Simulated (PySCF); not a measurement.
## A study: C₃H₄N₂, SMILES `c1c[nH]cn1`

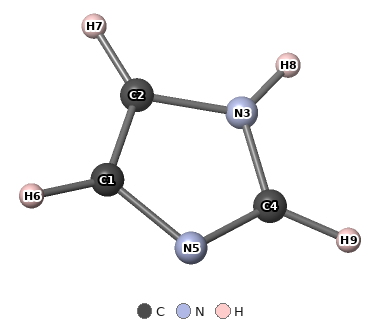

The molecule, with its atoms numbered as below. No frequency check shows the geometry to be a minimum.

Cartesian coordinates (Å):

```
C1       1.1591    0.1208    0.0000
C2       0.4567   -1.0488    0.0000
N3      -0.8611   -0.6866    0.0000
C4      -0.8913    0.6681    0.0000
N5       0.3058    1.1781    0.0000
H6       2.2197    0.2702    0.0000
H7       0.7699   -2.0723    0.0000
H8      -1.6491   -1.3130    0.0000
H9      -1.8008    1.2347    0.0000
```

## 1. Excited states

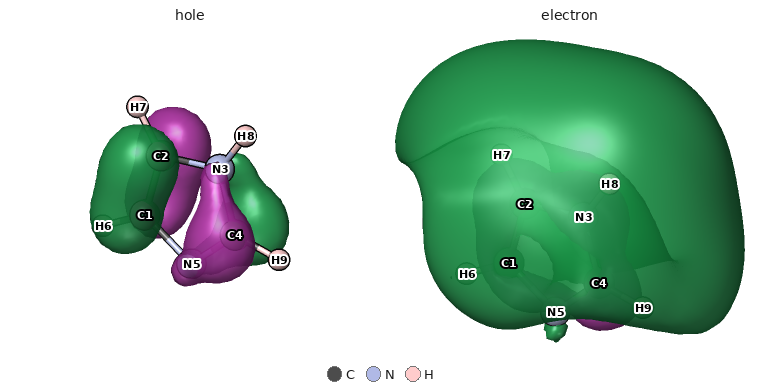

Leading natural transition orbital pair of S₁ (TDA singlet states); the surfaces enclose about 78 % of each orbital's density.

Level of theory: CAM-B3LYP/def2-SVPD (PySCF), at a geometry from GFN2-xTB.

**Give its energy and the atoms that hole and electron lie on.**

6.26 eV (198 nm), f = 0.001 (very weak), partly diffuse acceptor orbital; the leading pair carries 100 %; hole on C2 (31 %), C1 (25 %) and C4 (23 %), electron on H8 (37 %), H7 (15 %) and N3 (12 %) (atom shares of so diffuse an orbital are rough); their centroids lie 1.7 Å apart. In canonical orbitals it is mainly HOMO → LUMO (98 %). The HOMO–LUMO gap is 9.29 eV.

## 2. Localised orbitals

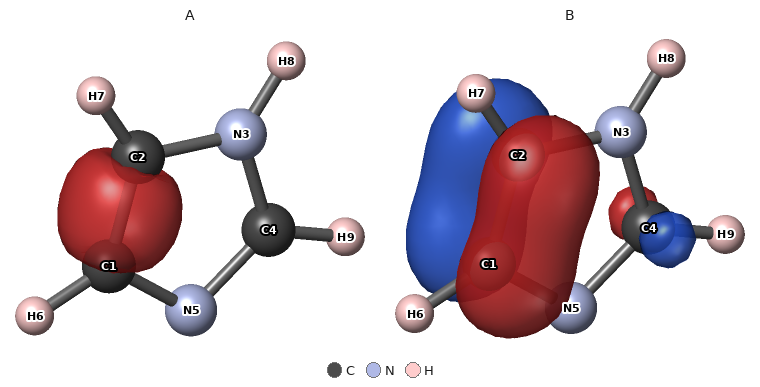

Intrinsic bond orbitals (IBO), occupied; each surface holds about 70 % of the orbital's density. Energies are diagonal elements of the Fock matrix.

Level of theory: LDA (SVWN)/def2-SVP (PySCF), at a geometry from GFN2-xTB.

**Name the orbitals, with their atomic make-up and energies.**

By panel:
- A: σ bond C2–C1 (C2 51 %, C1 48 %; −14.9 eV)
- B: π bond C2–C1 (C2 47 %, C1 44 %, C4 7 %; −6.6 eV)

**How do all the valence pairs divide up?**

13 pairs: 9 σ bonds, 2 two-centre π bonds, 1 partly delocalised lone pair and 1 lone pair.

## 3. Stretching a bond

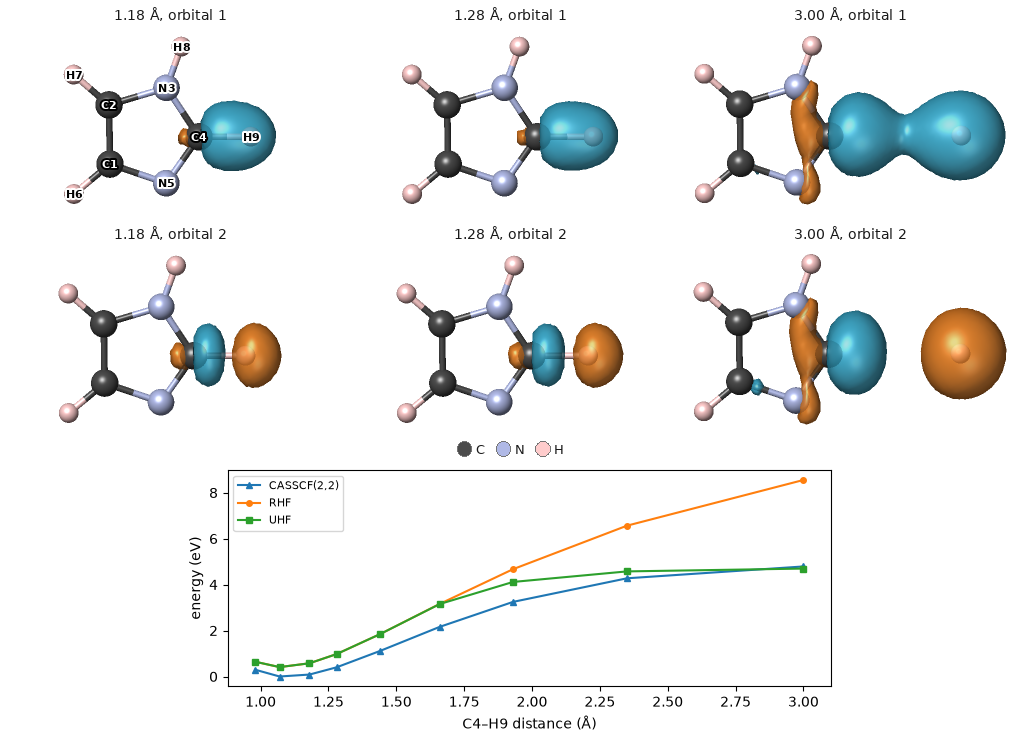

Rigid stretch of the C4–H9 bond. The two CASSCF(2,2) natural orbitals nearest half filling (orbital 1 the more occupied). Below: energies along the scan, from the lowest point of the three curves.

PySCF calculation, def2-SVP basis, gas phase; geometry: GFN2-xTB.

**How do the occupations change along the stretch?**

1.18 Å: 1.98 and 0.02; 1.28 Å: 1.97 and 0.03; 3.00 Å: 1.27 and 0.73. At the longest distance computed (3.00 Å) they are 1.27 and 0.73, and the effective number of unpaired electrons is 1.7.

UHF's ⟨S²⟩ passes 1 along the scan (up to 1.16), so it also polarises electrons outside the stretched bond; its energy lowering isn't due to that bond alone.

**Where does the UHF solution part from RHF?**

Between 1.44 Å (⟨S²⟩ = 0, the two coincide) and 1.66 Å (⟨S²⟩ = 0.10); at 3.00 Å ⟨S²⟩ is 1.16 and UHF lies 3.9 eV below RHF.

**How much energy does the stretch cost?**

By CASSCF, 4.8 eV from the lowest point of the scan (1.07 Å) to 3.00 Å; RHF gives 8.1 eV from its own lowest point. The fragments aren't relaxed and dynamic correlation is missing, so this isn't a bond dissociation energy.

Run times: 3 timed runs behind this (inputs of 9 atoms) took 7.5 s to 2.7 min of wall time each, on one thread of Intel Xeon Platinum 8259CL (Skylake/Cascade Lake). The hosts were shared, so the times are rough.
